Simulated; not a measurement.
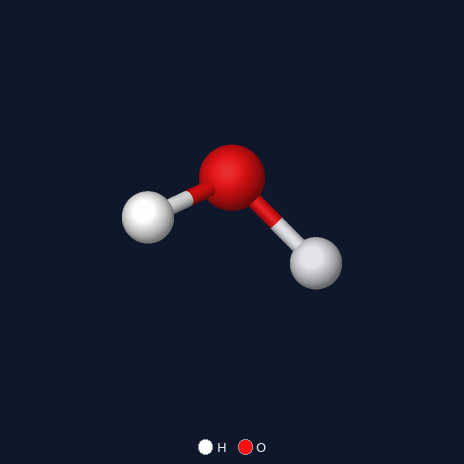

Figure made from data computed with an electronic-structure code.

A ball-and-stick model of a molecule. Every bond is drawn as one stick, whatever its order.

### What is the molecular formula?

H₂O, 3 atoms: 2 hydrogen and 1 oxygen.

### What is the point group of this geometry?

C2v.

### Count the bonded pairs by element.

2 O–H. Sticks follow a distance rule.

Time and hardware: the PBE0-D4/def2-TZVP relaxation behind this (3 atoms in its input) needed 1.2 s (wall time) on 5 threads of AMD EPYC 7R13. The host was shared with other jobs. The program was a development build.
